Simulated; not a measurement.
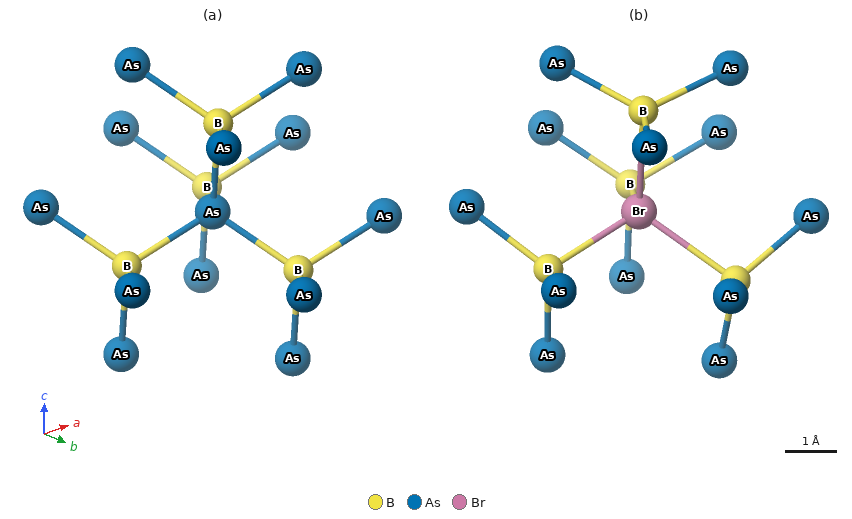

Left: perfect BAs. Right: the same region with one point defect, after relaxing the atoms in a supercell of 64 sites. A ball-and-stick model of the atoms within 3.8 Å of one point, seen from a free direction.

These are results of DFT, PBEsol, PAW, plane waves, not measurements. Set-up: plane-wave cutoff 420 eV; k-point mesh 1 × 1 × 1; mesh shifted by (0.25, 0.25, 0.25); no spin polarisation. Fermi-Dirac smearing of 0.01 eV. The axes drawn are those of the host's conventional cell.

Question: What kind of defect was made?

Answer: An arsenic atom is replaced by bromine.

The charge state of the cell is 0.

Question: What does the relaxation do around it?

Answer: In the host the As atom has 4 B at 2.06 Å; the Br atom ends with 4 B at 2.18 to 2.38 Å. Of the host's atoms, a boron atom moves furthest from its site, by 0.32 Å.

Run time: the PBEsol relaxation behind this (64 atoms in its input) took 4.2 s (wall time) on one NVIDIA GB200 GPU, with 8 threads of Arm Neoverse V2. The machine was shared, and the program was a development build.
